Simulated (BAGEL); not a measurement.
**HF/3-21G (density fitting with qzvpp-jkfit) run of [AlH4]− (SMILES [AlH4-])**

What is the energy change on altering one bond length of [AlH4]− at HF/3-21G (density fitting with qzvpp-jkfit)? 

The results are computed with BAGEL 1.2.2.

## Step 1: The structure to begin with

[AlH4]−: 5 atoms, total charge -1, spin state singlet. SMILES: `[AlH4-]`. Geometry: a GFN2-xTB relaxation, a rough one for these elements and not checked as a minimum.

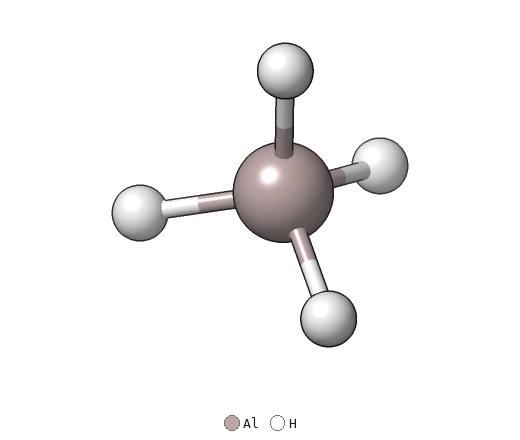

The structure, seen from a chosen angle (aluminium light grey, hydrogen white).

## Step 2: A single-point energy at HF/3-21G (density fitting with qzvpp-jkfit)

File input.json:

```json
{ "bagel" : [

{
  "title" : "molecule",
  "basis" : "3-21g",
  "df_basis" : "qzvpp-jkfit",
  "angstrom" : true,
  "geometry" : [
    { "atom" : "Al", "xyz" : [      -0.000020,       0.000060,      -0.001080 ] },
    { "atom" : "H", "xyz" : [       1.443510,      -0.504270,       0.556410 ] },
    { "atom" : "H", "xyz" : [      -1.182970,      -0.604500,       0.939130 ] },
    { "atom" : "H", "xyz" : [      -0.203840,      -0.517130,      -1.530710 ] },
    { "atom" : "H", "xyz" : [      -0.056670,       1.625850,       0.036250 ] }
  ]
},

{ "title" : "hf", "charge" : -1 },

{ "title" : "print", "file" : "orbitals.molden", "orbitals" : true }

]}
```

Command:

```bash
$ BAGEL_NUM_THREADS=1 BAGEL input.json > input.out
```

The program printed:

```text
* using 1 threads per process

  ===============================================================
  ===============================================================

  *** Geometry ***

  { "atom" : "Al", "xyz" : [     -0.000038,      0.000113,     -0.002041 ] },
  { "atom" : "H", "xyz" : [      2.727839,     -0.952932,      1.051463 ] },
  { "atom" : "H", "xyz" : [     -2.235489,     -1.142339,      1.774698 ] },
  { "atom" : "H", "xyz" : [     -0.385202,     -0.977234,     -2.892623 ] },
  { "atom" : "H", "xyz" : [     -0.107091,      3.072411,      0.068503 ] },

  Number of auxiliary basis functions:      200

  Since a DF basis is specified, we compute 2- and 3-index integrals:
    o Being stored without compression. Storage requirement is 0.001 GB

  Number of basis functions:       21
  Number of electrons      :       17

    * METHOD: MOLECULE                             0.02

  *** RHF ***

  === Nuclear Repulsion ===
    18.1028843584

      * DIIS with orbital gradients will be used.

  === RHF iteration (3-21g) ===
      0       -242.85913967          0.01359025           0.00
      1       -242.87554195          0.00258609           0.00
      2       -242.87627990          0.00034679           0.00
      3       -242.87629694          0.00003054           0.00
      4       -242.87629718          0.00000492           0.00
      5       -242.87629719          0.00000038           0.00
      6       -242.87629719          0.00000003           0.00
      7       -242.87629719          0.00000000           0.00
    * SCF iteration converged.

    * Permanent dipole moment:
           (    0.000097,    -0.000330,     0.004286) a.u.

    * METHOD: HF                                   0.03

    * METHOD: PRINT                                0.00

  ===============================================================
```

It took 0.22 s on 1 thread of Arm Neoverse V2, shared host.

## Step 3: The distorted shape

File input.json:

```json
{ "bagel": [

{
  "title": "molecule",
  "basis": "3-21g",
  "df_basis": "qzvpp-jkfit",
  "angstrom": true,
  "geometry": [
    { "atom": "Al", "xyz": [       0.028305,      -0.812828,      -0.019745 ] },
    { "atom": "H", "xyz": [       1.471835,      -1.317158,       0.537745 ] },
    { "atom": "H", "xyz": [      -1.154645,      -1.417388,       0.920465 ] },
    { "atom": "H", "xyz": [      -0.175515,      -1.330018,      -1.549375 ] },
    { "atom": "H", "xyz": [      -0.056670,       1.625850,       0.036250 ] }
  ]
},

{
  "title": "hf",
  "charge": -1
},

{
  "title": "print",
  "file": "orbitals.molden",
  "orbitals": true
}

]}
```

Command:

```bash
$ BAGEL_NUM_THREADS=1 BAGEL input.json > input.out
```

The program printed:

```text
* using 1 threads per process

  ===============================================================
  ===============================================================

  *** Geometry ***

  { "atom" : "Al", "xyz" : [      0.053489,     -1.536022,     -0.037313 ] },
  { "atom" : "H", "xyz" : [      2.781365,     -2.489068,      1.016191 ] },
  { "atom" : "H", "xyz" : [     -2.181963,     -2.678475,      1.739427 ] },
  { "atom" : "H", "xyz" : [     -0.331675,     -2.513370,     -2.927894 ] },
  { "atom" : "H", "xyz" : [     -0.107091,      3.072411,      0.068503 ] },

  Number of auxiliary basis functions:      200

  Since a DF basis is specified, we compute 2- and 3-index integrals:
    o Being stored without compression. Storage requirement is 0.001 GB

  Number of basis functions:       21
  Number of electrons      :       17

    * METHOD: MOLECULE                             0.02

  *** RHF ***

  === Nuclear Repulsion ===
    16.5694933752

      * DIIS with orbital gradients will be used.

  === RHF iteration (3-21g) ===
      0       -242.81092304          0.01342006           0.00
      1       -242.82651877          0.00321085           0.00
      2       -242.82765925          0.00035093           0.00
      3       -242.82767609          0.00003992           0.00
      4       -242.82767640          0.00000671           0.00
      5       -242.82767641          0.00000053           0.00
      6       -242.82767641          0.00000008           0.00
      7       -242.82767641          0.00000001           0.00
    * SCF iteration converged.

    * Permanent dipole moment:
           (   -0.034696,     0.997077,     0.026821) a.u.

    * METHOD: HF                                   0.03

    * METHOD: PRINT                                0.00

  ===============================================================
```

It took 0.22 s on 1 thread of Arm Neoverse V2, shared host.

## Step 4: What came out

At HF/3-21G (density fitting with qzvpp-jkfit):

| quantity | value |
| --- | --- |
| first shape: total energy | -242.87630 Eh |
| first shape: HOMO energy | -5.07 eV |
| first shape: LUMO energy | 9.76 eV |
| first shape: HOMO–LUMO gap (to an unbound level, set by the basis) | 14.84 eV |
| distorted shape: total energy | -242.82768 Eh |
| distorted shape: HOMO energy | -3.42 eV |
| distorted shape: LUMO energy | 8.34 eV |
| distorted shape: HOMO–LUMO gap (to an unbound level, set by the basis) | 11.76 eV |
| energy change with the Al1–H5 bond stretched from 1.627 to 2.441 Å | 1.323 eV |

With the Al1–H5 bond stretched from 1.627 to 2.441 Å the energy rises by 1.32 eV (128 kJ/mol). The first shape isn't relaxed at this level, so the change isn't measured from a minimum.
